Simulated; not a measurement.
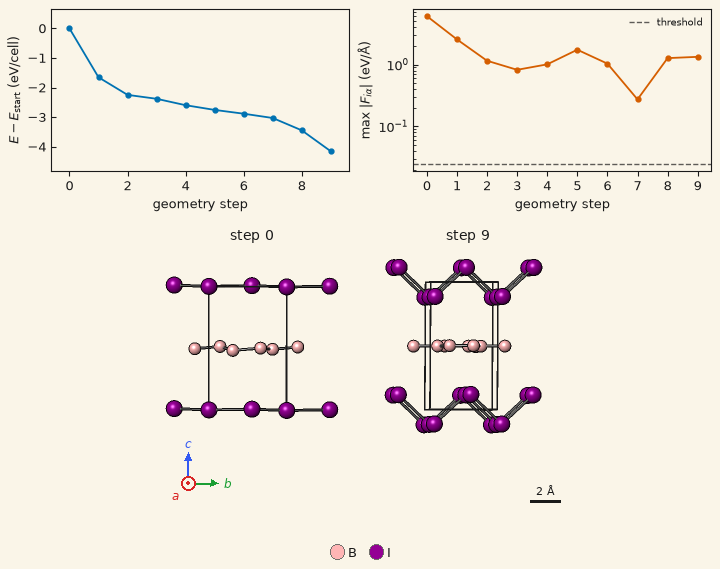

First and last geometry of a relaxation of crystalline B2I (a generated structure, set up in P1) (coarse preliminary run), with the history of the run. The picture is a ball-and-stick view of the cell of the calculation, seen along the a axis.

Computed with DFT PBE, scalar-relativistic, plane waves, PAW.

Input
```yaml
crystal:
  lattice:
    - [3.1291621435, 0.0295049457, 0.0056748875]
    - [0.051104065, 5.3260255451, -0.0190487199]
    - [0.0157317225, -0.0304876666, 8.4583286265]
  atoms:
    - { symbol: B, position: [0.8825950723, 0.3090930938, 0.4825541473] }
    - { symbol: B, position: [0.6008305732, 0.8208682464, 0.4937349881] }
    - { symbol: B, position: [0.5333077568, 0.1450084738, 0.5137059823] }
    - { symbol: B, position: [1.0122316991, 0.6667769872, 0.5026703415] }
    - { symbol: I, position: [0.0271271258, 0.0025185722, -0.0005985993] }
    - { symbol: I, position: [0.4439077727, 0.5557346266, 0.00793314] }
basis:
  ecutwfc: 420
kpoints:
  mp_grid: { grid: [8, 4, 4] }
hamiltonian:
  xc: pbe
scf:
  occupations: { method: gaussian, width: 0.2 }
  lower_state_search: "off"
output:
  forces: true
  stress: true
  eigenvalues: true
relax:
  adjacent_minimum: "off"
  f_tol: 0.025
  max_steps: 60
  cell: { stress_tol: 0.25 }
```

Command:
```bash
dft run input.yaml --threads 1 --pin off --max-ram 2048MiB --backend cpu --events-out ev --progress --plain --runs-dir out
```

**Did the run converge, and what did it change?**

The run was cut off at its time limit before the relaxation converged, so the last structure is only a point on the way. I5 moves most relative to the cell: 1.04 Å along [−1 1 −2]. By element the largest moves are I 1.04 Å, B 0.47 Å. The drawn cell changes as follows: a 3.129 → 3.230 Å (+3.2 %), b 5.326 → 4.667 Å (−12.4 %), c 8.458 → 8.733 Å (+3.2 %), α 90.4° → 89.6°, β 89.8° → 88.7°, γ 88.9° → 75.0°; the volume changes by −9.8 %. Among the contacts that change: I5–I6 3.028 → 3.723 Å, I5–I6 (another image) 3.245 → 3.770 Å, I5–I6 (another image) 2.693 → 3.191 Å, B1–B3 2.218 → 1.816 Å. New near contacts form: B1–B3 (2.22 → 1.82 Å), B2–B4 (2.03 → 1.68 Å). Among the angles between lasting bonds that change: I6–I5–I6 175.9° → 101.8°, B3–B2–B4 128.1° → 88.5°, B1–B4–B2 109.4° → 89.3°. The space group stays P1 (No. 1). The energy falls by 4.154 eV per cell of the calculation in 9 geometry steps. The largest force component goes from 6.1 to 1.3 eV/Å. Pressure: 4.77 GPa at the start and −3.15 GPa at the end. Cost: 4.4 min on 1 thread of Arm Neoverse V2 (shared host), peak memory 0.49 GiB.

```tsv
step	E − E(0), meV/atom	largest force component, eV/Å	pressure, GPa	volume, Å³/atom
0	0.00	6.0666	4.77	23.492
1	-275.39	2.5513	0.56	23.549
2	-374.43	1.1517	3.20	22.418
3	-396.51	0.8216	1.46	22.803
4	-432.69	1.0071	-0.82	23.196
5	-459.22	1.7357	-1.09	22.982
6	-480.54	1.0338	1.51	22.228
7	-504.80	0.2732	-1.12	22.362
8	-574.35	1.2702	-2.57	21.810
9	-692.40	1.3321	-3.15	21.193
```
